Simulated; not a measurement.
System: MgAlPS₄, space group I-4 (No. 82), 7 atoms in the cell.

```cif
data_structure
_symmetry_space_group_name_H-M 'I-4'
_symmetry_Int_Tables_number 82
_cell_length_a 5.5393
_cell_length_b 5.5393
_cell_length_c 10.5435
_cell_angle_alpha 90.000
_cell_angle_beta 90.000
_cell_angle_gamma 90.000
_cell_volume 323.51
loop_
_atom_site_label
_atom_site_type_symbol
_atom_site_symmetry_multiplicity
_atom_site_Wyckoff_symbol
_atom_site_fract_x
_atom_site_fract_y
_atom_site_fract_z
_atom_site_occupancy
Mg1 Mg 2 b 0.50000 0.50000 0.00000 1
Al1 Al 2 a 0.00000 0.00000 0.00000 1
P1 P 2 d 0.50000 0.00000 0.25000 1
S1 S 8 g 0.22639 0.24197 0.12867 1
```

Computed with an electronic-structure code: DFT PBE, scalar-relativistic, plane waves, PAW, no spin polarisation, 8×8×8 k mesh.

What does the calculation give for the electronic structure? The path is Γ–X–P–N–Γ–M–S|S0–Γ|X–R|G–M.

A semiconductor. The gap along this path is 0.67 eV and indirect, from the valence-band top between S0 and Γ to the conduction-band bottom at Γ; the smallest direct gap is 1.10 eV, between S0 and Γ. The top valence band spans 0.9 eV and the lowest conduction band 0.9 eV. The direct gaps are 2.23 eV at X, 1.77 eV at M and 1.94 eV at P. By projected weight, the top eV of the valence band is S 3p (75 %); the bottom eV of the conduction band is P 3p (50 %) and S 3p (35 %).

The structure is an invented one, so it need not be a known or stable phase.

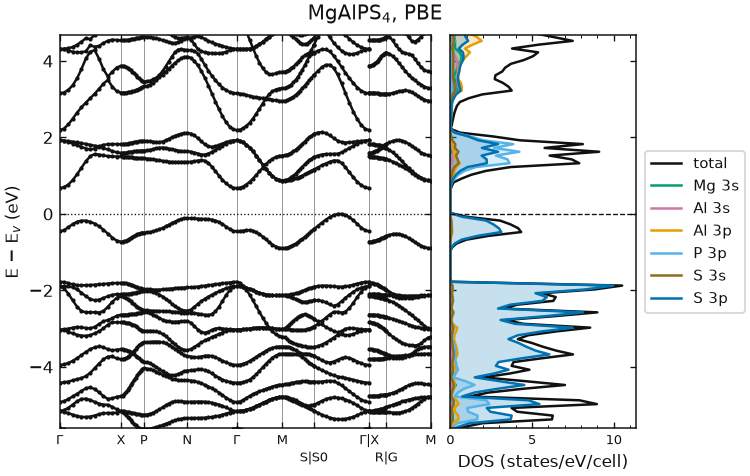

Band structure and density of states. Energies are counted from the top of the valence band. The partial curves are projected on Löwdin-orthogonalised atomic shells.

The PBE single point behind this (7 atoms in its input) took 4 min of wall time on one thread of Arm Neoverse V2, with a peak memory of 1 GiB. Launch command: `dft run input.yaml --threads 1 --pin off --max-ram 2560MiB --backend cpu --events-out ev --progress --plain --runs-dir out`. The host was shared, and the program was a development build.
